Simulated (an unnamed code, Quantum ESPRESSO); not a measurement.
# From contact to tunnelling: vacuum gaps between two Ta(100) faces, part 3 of 5

Wanted: T at the Fermi level along a series, and its decay constant, for vacuum gaps between two Ta(100) faces.

Quantum ESPRESSO 7.5; plane-wave DFT, PBE, JTH PAW pseudopotentials; cross-check by the unnamed code with PAW datasets.

So far. Step 2 (SCF with pw.x, 3.5 Å): The run needed 16 iterations to bring the estimated error under 1e-07 Ry; the largest force on any atom, held or free, is 0.86 eV/Å. Step 3 (Transmission with pwcond.x, 3.5 Å): The run is unpolarised; a magnetic state was not tried, may lie lower and would change T.

**4. Cross-check with the unnamed code, 3.5 Å**

As a check, the same structure is run in the unnamed code.

Level of this step: plane-wave DFT, PBE, unnamed-code PAW (unnamed code).

Contents of input.yaml:

```yaml
crystal:
  lattice:
    - [3.32, 0.0, 0.0]
    - [0.0, 3.32, 0.0]
    - [0.0, 0.0, 35.04]
  atoms:
    - { symbol: Ta, position: [0.0, 0.0, 0.0] }
    - { symbol: Ta, position: [0.5, 0.5, 0.0473744292] }
    - { symbol: Ta, position: [0.0, 0.0, 0.0947488584] }
    - { symbol: Ta, position: [0.5, 0.5, 0.1421232877] }
    - { symbol: Ta, position: [0.0, 0.0, 0.1894977169] }
    - { symbol: Ta, position: [0.5, 0.5, 0.2368721461] }
    - { symbol: Ta, position: [0.0, 0.0, 0.2842465753] }
    - { symbol: Ta, position: [0.5, 0.5, 0.3316210046] }
    - { symbol: Ta, position: [0.0, 0.0, 0.3789954338] }
    - { symbol: Ta, position: [0.5, 0.5, 0.426369863] }
    - { symbol: Ta, position: [0.0, 0.0, 0.5262557078] }
    - { symbol: Ta, position: [0.5, 0.5, 0.573630137] }
    - { symbol: Ta, position: [0.0, 0.0, 0.6210045662] }
    - { symbol: Ta, position: [0.5, 0.5, 0.6683789954] }
    - { symbol: Ta, position: [0.0, 0.0, 0.7157534247] }
    - { symbol: Ta, position: [0.5, 0.5, 0.7631278539] }
    - { symbol: Ta, position: [0.0, 0.0, 0.8105022831] }
    - { symbol: Ta, position: [0.5, 0.5, 0.8578767123] }
    - { symbol: Ta, position: [0.0, 0.0, 0.9052511416] }
    - { symbol: Ta, position: [0.5, 0.5, 0.9526255708] }
kpoints:
  mp_grid: { grid: [7, 7, 1] }
hamiltonian:
  xc: pbe
scf:
  occupations: { method: fermi_dirac, width: 0.1 }
  convergence: { dr2_threshold: 1.0e-08 }
output:
  transmission: { leads: [[0, 2]], e_range: [-0.4, 0.4], de: 0.4, kmesh: [8, 8] }
  write_potential: true
  write_density: true
  volumetric_format: npy
```

The run is started by

```console
$ dft run input.yaml --threads 4 --pin off --max-ram 16384MiB --backend cpu --events-out ev --progress --plain --runs-dir out
```

Numbers of over 12 decimals in the logs are rounded to 6 here.

What it wrote:

```text
Engine: dft, aarch64-unknown-linux-gnu
Pseudopotentials: kind: paw
Pseudopotential: Ta, paw, valence charge 13, recommended cutoff 420 eV (normal), Ta.paw
Functional definition: PBE
  parameter kappa = 0.804
  parameter beta = 0.066725
  exchange = pbe_x(kappa = kappa, mu = beta*pi^2/3)
  correlation = pbe_c(beta = beta)
Crystal: 20 atoms, lattice volume = 386.225 Å³
Basis set: ecut = 420 eV, 7637 PW (Γ)
Bands: 156, of which v1, the nominal top of the filled ones, is band 130 counted from 1 (129 counted from 0)
Symmetry: 16 space group operations
Space group: P4/nmm (ITA 129), of the structure as read, at distance tolerance 7.3e-5 Å
k-points: 10 of 49
Non-local potential: Ta, projectors of the file, l = 0: 3, l = 1: 2, l = 2: 2, l = 3: 1
PAW form: soft (Blöchl's): semilocal exchange-correlation on the pseudo side does not see the compensation charge
PAW one-centre angular grid: Ta, 590 points (default); XC on 64 Gauss nodes
Initial density: superposition of atomic densities (neutral atoms: chi_scale 0, normalization atom), corrected by the library's trained network
Initial wavefunctions: pseudopotential atomic-orbital guess
Functional: x = pbe(κ = 0.804, μ = 0.219515), c = pbe(β = 0.066725)
SCF iter   1: F=—  HF=-198643.110646 eV  |F-HF|=—  |Δ(HF+E_count)|=         —  Δρ=1.19e-2  dr2=9.40e1  ethr=1.77e-3  ⟨swp⟩=5.9  Hψ=6277  notcnv=0  defer=5
preconditioner: auto → Kerker (q_TF=auto, 2.554 Å⁻¹)  [metal: Δε(μ)=0.021 eV  Ē_g=3.967 eV  σ=0.100 eV  W_gap=0.05  n_scr=104 (ndim 8)  ℏωp=18.9 eV  f_vac=0.000  D(μ)=22.38/eV (n_scr^D=236)]
SCF iter   2: F=—  HF=-198642.821444 eV  |F-HF|=—  |Δ(HF+E_count)|=   2.89e-1  Δρ=6.44e-3  dr2=2.95e1  ethr=1.77e-3  ⟨swp⟩=1.0  Hψ=1800  notcnv=0  defer=6
SCF iter   3: F=—  HF=-198642.705706 eV  |F-HF|=—  |Δ(HF+E_count)|=   1.16e-1  Δρ=2.33e-3  dr2=9.33e-1  ethr=1.77e-3  ⟨swp⟩=1.0  Hψ=1538  notcnv=0  defer=6
SCF iter   4: F=—  HF=-198642.702392 eV  |F-HF|=—  |Δ(HF+E_count)|=   3.31e-3  Δρ=9.43e-4  dr2=4.50e-1  ethr=3.59e-4  ⟨swp⟩=1.5  Hψ=1750  notcnv=0  defer=7
SCF iter   5: F=—  HF=-198642.700569 eV  |F-HF|=—  |Δ(HF+E_count)|=   1.82e-3  Δρ=4.58e-4  dr2=1.26e-1  ethr=1.73e-4  ⟨swp⟩=1.0  Hψ=1566  notcnv=0  defer=7
SCF iter   6: F=—  HF=-198642.699964 eV  |F-HF|=—  |Δ(HF+E_count)|=   6.05e-4  Δρ=1.24e-4  dr2=6.10e-3  ethr=4.85e-5  ⟨swp⟩=1.0  Hψ=1542  notcnv=0  defer=7
SCF iter   7: F=—  HF=-198642.699923 eV  |F-HF|=—  |Δ(HF+E_count)|=   4.14e-5  Δρ=1.72e-5  dr2=1.38e-5  ethr=2.35e-6  ⟨swp⟩=1.0  Hψ=1542  notcnv=0  defer=7
SCF iter   8: F=—  HF=-198642.700265 eV  |F-HF|=—  |Δ(HF+E_count)|=   3.42e-4  Δρ=4.89e-6  dr2=3.46e-6  ethr=5.29e-9  ⟨swp⟩=2.7  Hψ=2120  notcnv=0  defer=8
SCF iter   9: F=—  HF=-198642.700265 eV  |F-HF|=—  |Δ(HF+E_count)|=   2.38e-8  Δρ=1.89e-6  dr2=8.90e-7  ethr=1.33e-9  ⟨swp⟩=1.0  Hψ=1542  notcnv=0  defer=8
SCF iter  10: F=—  HF=-198642.700265 eV  |F-HF|=—  |Δ(HF+E_count)|=   6.11e-9  Δρ=5.72e-7  dr2=7.70e-8  ethr=3.42e-10  ⟨swp⟩=1.0  Hψ=1544  notcnv=0  defer=8
SCF iter  11: F=-198642.700265 eV  HF=-198642.700265 eV  |F-HF|=4.37e-10  |Δ(HF+E_count)|=  6.98e-10  Δρ=1.03e-7  dr2=5.17e-10  ethr=3.85e-12  ⟨swp⟩=10.0  Hψ=3947  notcnv=0
SCF 1 converged in 11 iterations: F = -198642.700265 eV  dr2 = 5.17e-10
  greatest PAW one-centre occupation: 0.999 electrons in one spin orbital (limit 2), on the Ta atom at site 14 (counted from 0), in its partial waves of l = 0
transmission: 98 of 960 steps passed
transmission: 194 of 960 steps passed
[...]
transmission: 960 of 960 steps passed
SCF converged after 11 iterations
Free energy (F): -198642.700265 eV
Harris-Foulkes:  -198642.700265 eV  (|F-HF|=4.37e-10)
Internal energy: -198641.834175 eV  (E = F + TS)
E sigma→0 (E₀):  -198642.267220 eV
Entropy (-TS):   -0.866090 eV (-43.304 meV/atom)
Fermi energy:    17.270313 eV
--- Per-component energies (eV) ---
  E_band       = -2448.422750
  E_kinetic    = 7298.051615
  E_local      = -20332.965424  (includes V_loc(G=0)·N_el)
  E_nonlocal   = 292.027815
  E_hartree    = 8309.417421
  E_xc         = -4360.079694
  E_vxc        = -4068.775526  (∫ρ·V_xc dr)
  E_paw        = -167929.751727  (= ΣΔE_a)
  E_vpaw       = -2255.601570  (= ΣTr[D̂ρ^β])
  E_aug_tail   = 0.002697  (compensation charges beyond the density's cutoff)
  E_ewald      = -21918.536878
  E_smearing   = -0.866090  (= −TS)
  E_closure    = -0.000000  (closes the sum)
  Σ components = -198642.700265   (vs F -198642.700265, Δ=0.00e0)
--- Band table (eV; the first three rows and the last of 10) ---
  k-point 0: bands = [... 126 lower, 17.9994, 17.9994, 18.0217, 18.0467, 18.0467, 18.0686, 18.1577, 18.1608, ... 22 higher]
  k-point 1: bands = [... 126 lower, 17.6622, 17.7209, 17.7726, 17.8401, 17.9197, 17.9254, 17.9897, 18.1880, ... 22 higher]
  k-point 2: bands = [... 126 lower, 17.2259, 17.2984, 17.3415, 17.3557, 17.5068, 17.6510, 17.6603, 17.7009, ... 22 higher]
  k-point 9: bands = [... 126 lower, 16.6105, 16.8409, 16.8938, 17.1213, 17.3104, 17.4916, 17.5435, 17.7107, ... 22 higher]
--- Transmission ---
  basis      : 97 plane waves across, 64 finite elements along
  points     : 15, standing for a mesh of 8 x 8
  energies   : 3 from -0.400000 to 0.400000 eV about the Fermi level, 0.400000 eV apart; the leads are filled to 0.000000 eV, and channels, transmission and decay are at 0.000000 eV
  crystal 0  : Ta2, at the sites [0, 2], period 3.3200 Å, over 33.20 Å; its Hamiltonian steps by up to 2.7 meV
    offset         : up to 0.0000 Å between an atom of the period and one for which it stands
    channels       : 2.609375e0 a spin
    conductance    : none, the energies end too early or step too widely for 300 K: set another output.transmission.e_range or a lower de, or, where they end at an eighth of basis.ecutwfc, a higher one
  junction   : crystal 0 to crystal 0, -0.13 to 31.59 Å
    transmission   : 5.624053e-1 a spin
    conductance    : none, the energies end too early or step too widely for 300 K: set another output.transmission.e_range or a lower de, or, where they end at an eighth of basis.ecutwfc, a higher one
```

The job ended after 28 s (4 threads of Arm Neoverse V1, shared host; peak memory 1.5 GiB).

This step gave:

```
free energy                                  : -198642.7003 eV
energy at zero smearing                      : -198642.2672 eV
smearing term TS                             : 0.8661 eV
Fermi energy                                 : 17.27 eV
symmetry operations                          : 16
transmission at the Fermi level, one spin    : 0.5624
step of the lead's Hamiltonian over a period : 2.7 meV
```

Per spin; mean over the k mesh across the current. Table of transmission, zone mean by energy, zero at the Fermi level:

| energy (eV) | transmission, zone mean |
| --- | --- |
| -0.400 | 0.506 |
| 0.000 | 0.562 |
| 0.400 | 0.533 |

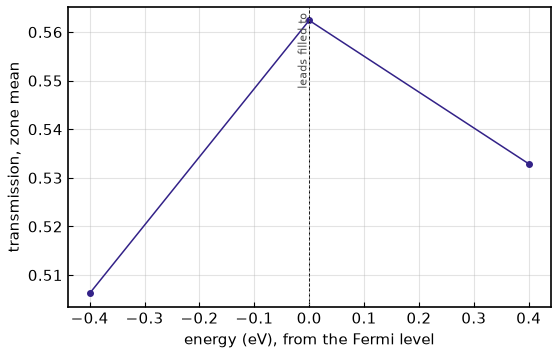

Transmission, zone mean, plotted against energy.

Per spin; mean over the k mesh across the current. Table of open channels, zone mean by energy, zero at the Fermi level:

| energy (eV) | open channels, zone mean |
| --- | --- |
| -0.400 | 3.17 |
| 0.000 | 2.61 |
| 0.400 | 1.92 |

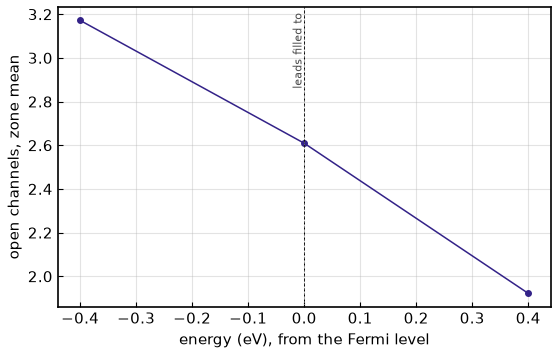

Open channels, zone mean, plotted against energy.

The unnamed code finds T = 0.562 against pwcond's 0.567.

**5. Self-consistent run, 4.5 Å**

Level of this step: plane-wave DFT, PBE, JTH PAW pseudopotentials (Quantum ESPRESSO 7.5).

Contents of j1.scf.in:

```
&control
  prefix = 'j1.scf'
  outdir = './out'
  pseudo_dir = './pseudo'
  calculation = 'scf'
  tprnfor = .true.
/
&system
  ibrav = 0
  nat = 20
  ntyp = 1
  ecutwfc = 45
  ecutrho = 360
  occupations = 'smearing'
  smearing = 'mv'
  degauss = 0.01
/
&electrons
  conv_thr = 1e-07
  mixing_beta = 0.25
  electron_maxstep = 120
  mixing_mode = 'local-TF'
/
ATOMIC_SPECIES
  Ta  180.9479  Ta.GGA_PBE-JTH.UPF
CELL_PARAMETERS angstrom
  3.32000000000000 0.00000000000000 0.00000000000000
  0.00000000000000 3.32000000000000 0.00000000000000
  0.00000000000000 0.00000000000000 36.03999999999999
ATOMIC_POSITIONS crystal
  Ta  0.000000000000 0.000000000000 0.000000000000
  Ta  0.500000000000 0.500000000000 0.046059933407
  Ta  0.000000000000 0.000000000000 0.092119866815
  Ta  0.500000000000 0.500000000000 0.138179800222
  Ta  0.000000000000 0.000000000000 0.184239733629
  Ta  0.500000000000 0.500000000000 0.230299667037
  Ta  0.000000000000 0.000000000000 0.276359600444
  Ta  0.500000000000 0.500000000000 0.322419533851
  Ta  0.000000000000 0.000000000000 0.368479467259
  Ta  0.500000000000 0.500000000000 0.414539400666
  Ta  0.000000000000 0.000000000000 0.539400665927
  Ta  0.500000000000 0.500000000000 0.585460599334
  Ta  0.000000000000 0.000000000000 0.631520532741
  Ta  0.500000000000 0.500000000000 0.677580466149
  Ta  0.000000000000 0.000000000000 0.723640399556
  Ta  0.500000000000 0.500000000000 0.769700332963
  Ta  0.000000000000 0.000000000000 0.815760266371
  Ta  0.500000000000 0.500000000000 0.861820199778
  Ta  0.000000000000 0.000000000000 0.907880133185
  Ta  0.500000000000 0.500000000000 0.953940066593
K_POINTS automatic
  7 7 1 0 0 0
```

The run is started by

```console
$ OMP_NUM_THREADS=1 mpirun -n 4 pw.x -nk 2 -in j1.scf.in > j1.scf.out
```

What it wrote:

```text
[banner, memory and clock lines left out]
Program PWSCF v.7.5 starts
[...]
Message from routine setup:
[...]
number of electrons       =       260.00
     number of Kohn-Sham states=          156
     kinetic-energy cutoff     =      45.0000  Ry
     charge density cutoff     =     360.0000  Ry
[...]
number of k points=    10  Marzari-Vanderbilt smearing, width (Ry)=  0.0100
[...]
Dense  grid:   308999 G-vectors     FFT dimensions: (  40,  40, 432)
[...]
Starting wfcs are  360 randomized atomic wfcs
[...]
estimated scf accuracy    <      40.67832474 Ry
[...]
estimated scf accuracy    <      17.06860725 Ry
[...]
estimated scf accuracy    <       1.13910246 Ry
[...]
estimated scf accuracy    <       0.23899848 Ry
[...]
estimated scf accuracy    <       3.02912230 Ry
[...]
estimated scf accuracy    <       0.01045331 Ry
[...]
estimated scf accuracy    <       0.01693514 Ry
[...]
estimated scf accuracy    <       0.00119846 Ry
[...]
estimated scf accuracy    <       0.00362110 Ry
[...]
estimated scf accuracy    <       0.00122714 Ry
[...]
estimated scf accuracy    <       0.00003855 Ry
[...]
estimated scf accuracy    <       0.00011430 Ry
[...]
estimated scf accuracy    <       0.00004023 Ry
[...]
estimated scf accuracy    <       0.00000620 Ry
[...]
estimated scf accuracy    <       0.00000153 Ry
[...]
estimated scf accuracy    <       0.00000070 Ry
[...]
estimated scf accuracy    <       0.00000010 Ry
[...]
the Fermi energy is    16.3858 ev
!    total energy              =  -14542.45790877 Ry
[...]
estimated scf accuracy    <       0.00000001 Ry
     smearing contrib. (-TS)   =       0.00263283 Ry
     internal energy E=F+TS    =  -14542.46054160 Ry
[...]
one-electron contribution =   -1801.86847588 Ry
     hartree contribution      =    1073.12285106 Ry
     xc contribution           =    -543.88162510 Ry
     ewald contribution        =   -1171.13950190 Ry
[...]
convergence has been achieved in  18 iterations
[...]
Total force =     0.081734     Total SCF correction =     0.000443
[...]
```

Read from the output:

```
free energy  : -197860.2196 eV
Fermi energy : 16.39 eV
```

**6. The open system, 4.5 Å**

Contents of j1.cond.in:

```
&inputcond
  outdir = './out'
  prefixt = 'j1.scf'
  tran_file = 'j1.cond.dat'
  bdl = 2.0000000000
  bds = 10.8554216867
  ikind = 1
  ewind = 4.0
  epsproj = 1e-05
  nz1 = 7
  energy0 = 0.4
  denergy = -0.4
/
15
  0.00000000 0.00000000 0.01562500
  0.00000000 0.12500000 0.06250000
  0.00000000 0.25000000 0.06250000
  0.00000000 0.37500000 0.06250000
  0.00000000 0.50000000 0.03125000
  0.12500000 0.12500000 0.06250000
  0.12500000 0.25000000 0.12500000
  0.12500000 0.37500000 0.12500000
  0.12500000 0.50000000 0.06250000
  0.25000000 0.25000000 0.06250000
  0.25000000 0.37500000 0.12500000
  0.25000000 0.50000000 0.06250000
  0.37500000 0.37500000 0.06250000
  0.37500000 0.50000000 0.06250000
  0.50000000 0.50000000 0.01562500
3
```

The run is started by

```console
$ OMP_NUM_THREADS=1 mpirun -n 4 pwcond.x -in j1.cond.in > j1.cond.out
```

What it wrote:

```text
[banner, memory and clock lines left out]
Program PWCOND v.7.5 starts
[citation notice left out]

[...]
./out/j1.scf.save/
     file Ta.GGA_PBE-JTH.UPF: wavefunction(s)  5S 6S 5P 6P 5D 0D renormalized

     IMPORTANT: XC functional enforced from input :
     Exchange-correlation= PBE
                           (   1   4   3   4   0   0   0)
     Any further DFT definition will be discarded
     Please, verify this is what you really want

     Reading collected, re-writing distributed wavefunctions

===== INPUT FILE containing all the regions =====

[...]
0.3022572   0.0000427  -0.4000000
 Left moving states:
   k1(2pi/a)   k2(2pi/a)   E-Ef (eV)
  -0.3022572   0.0000427  -0.4000000
  -0.3022572   0.0000427  -0.4000000

 to transmit
 Band j to band i transmissions and reflections:
    j         i     |T_ij|^2    |R_ij|^2

    1 -->     1     0.01417     0.61903
    1 -->     2     0.00000     0.36680
   Total T_j, R_j =    0.01417  0.98583

    2 -->     1     0.00000     0.36680
    2 -->     2     0.01417     0.61903
   Total T_j, R_j =    0.01417  0.98583

E-Ef(ev), T(x2 spins) =   -0.4000000   0.0566943
   T_tot     0.40000      0.82876E+00
   T_tot     0.00000      0.58624E+00
   T_tot    -0.40000      0.47161E+00

[...]
```

This step gave:

| Item | Value |
| --- | --- |
| transmission at the Fermi level, one spin | 0.2931 |
| conductance | 0.2931 G₀ |

Per spin; mean over the k mesh across the current. Table of transmission, zone mean by energy, zero at the Fermi level:

| energy (eV) | transmission, zone mean |
| --- | --- |
| -0.400 | 0.236 |
| 0.000 | 0.293 |
| 0.400 | 0.414 |

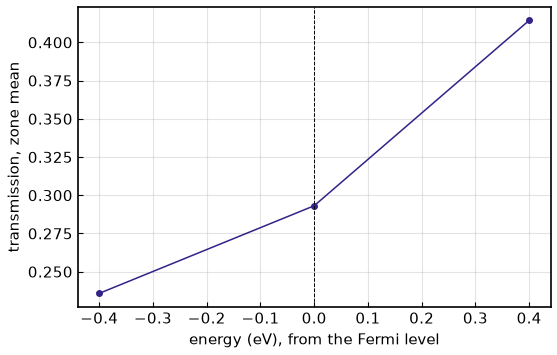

Transmission, zone mean, plotted against energy.

The run is unpolarised; a magnetic state was not tried, may lie lower and would change T.

T goes from 0.567 to 0.293, a factor of 1.9.

**7. The same in the unnamed code, 4.5 Å**

Level of this step: plane-wave DFT, PBE, unnamed-code PAW (unnamed code).

Contents of input.yaml:

```yaml
crystal:
  lattice:
    - [3.32, 0.0, 0.0]
    - [0.0, 3.32, 0.0]
    - [0.0, 0.0, 36.04]
  atoms:
    - { symbol: Ta, position: [0.0, 0.0, 0.0] }
    - { symbol: Ta, position: [0.5, 0.5, 0.0460599334] }
    - { symbol: Ta, position: [0.0, 0.0, 0.0921198668] }
    - { symbol: Ta, position: [0.5, 0.5, 0.1381798002] }
    - { symbol: Ta, position: [0.0, 0.0, 0.1842397336] }
    - { symbol: Ta, position: [0.5, 0.5, 0.230299667] }
    - { symbol: Ta, position: [0.0, 0.0, 0.2763596004] }
    - { symbol: Ta, position: [0.5, 0.5, 0.3224195339] }
    - { symbol: Ta, position: [0.0, 0.0, 0.3684794673] }
    - { symbol: Ta, position: [0.5, 0.5, 0.4145394007] }
    - { symbol: Ta, position: [0.0, 0.0, 0.5394006659] }
    - { symbol: Ta, position: [0.5, 0.5, 0.5854605993] }
    - { symbol: Ta, position: [0.0, 0.0, 0.6315205327] }
    - { symbol: Ta, position: [0.5, 0.5, 0.6775804661] }
    - { symbol: Ta, position: [0.0, 0.0, 0.7236403996] }
    - { symbol: Ta, position: [0.5, 0.5, 0.769700333] }
    - { symbol: Ta, position: [0.0, 0.0, 0.8157602664] }
    - { symbol: Ta, position: [0.5, 0.5, 0.8618201998] }
    - { symbol: Ta, position: [0.0, 0.0, 0.9078801332] }
    - { symbol: Ta, position: [0.5, 0.5, 0.9539400666] }
kpoints:
  mp_grid: { grid: [7, 7, 1] }
hamiltonian:
  xc: pbe
scf:
  occupations: { method: fermi_dirac, width: 0.1 }
  convergence: { dr2_threshold: 1.0e-08 }
output:
  transmission: { leads: [[0, 2]], e_range: [-0.4, 0.4], de: 0.4, kmesh: [8, 8] }
  write_potential: true
  write_density: true
  volumetric_format: npy
  elf: true
```

The run is started by

```console
$ dft run input.yaml --threads 4 --pin off --max-ram 16384MiB --backend cpu --events-out ev --progress --plain --runs-dir out
```

What it wrote:

```text
[...]
Crystal: 20 atoms, lattice volume = 397.247 Å³
Basis set: ecut = 420 eV, 7841 PW (Γ)
Bands: 156, of which v1, the nominal top of the filled ones, is band 130 counted from 1 (129 counted from 0)
Symmetry: 16 space group operations
[...]
k-points: 10 of 49
[...]
k-point 9: bands = [... 126 lower, 16.0193, 16.3078, 16.3261, 16.5895, 16.7209, 16.9121, 17.0410, 17.1812, ... 22 higher]
--- Transmission ---
  basis      : 97 plane waves across, 65 finite elements along
  points     : 15, standing for a mesh of 8 x 8
[...]
channels       : 2.609375e0 a spin
[...]
junction   : crystal 0 to crystal 0, -0.13 to 32.59 Å
    transmission   : 2.945526e-1 a spin
[...]
[key lines of the parts left out:]
SCF converged after 9 iterations
Free energy (F): -198642.038280 eV
Fermi energy:    16.710823 eV
```

Run time: 28 s. Hardware: 4 threads; peak memory 1.5 GiB.

Read from the output:

- free energy: -198642.0383 eV
- energy at zero smearing: -198641.6178 eV
- smearing term TS: 0.8410 eV
- Fermi energy: 16.71 eV
- transmission at the Fermi level, one spin: 0.2946
- step of the lead's Hamiltonian over a period: 2.5 meV

Per spin; mean over the k mesh across the current. Table of transmission, zone mean by energy, zero at the Fermi level:

| energy (eV) | transmission, zone mean |
| --- | --- |
| -0.400 | 0.213 |
| 0.000 | 0.295 |
| 0.400 | 0.412 |

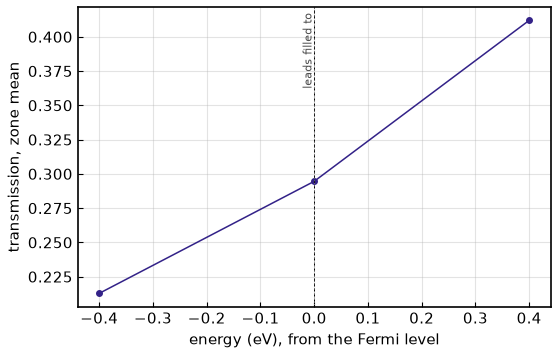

Transmission, zone mean against energy.

The unnamed code finds T = 0.295 against pwcond's 0.293.

(Part 3 of 5 ends here.)

[Logs are printed without paths, hosts, clocks, repeated set-up lines and the standing remarks that a program may print on its own settings, such as how far it seeks lower states.]

[Hosts, paths, dates, database ids (printed as entryN), source tags and the programs' standing remarks are cut or masked in the printed files.]

[Maps of the electrostatic potential energy from the unnamed code leave out the sawtooth potential of an applied field or a dipole correction, so their vacuum need not be flat; planar profiles and work functions include it.]
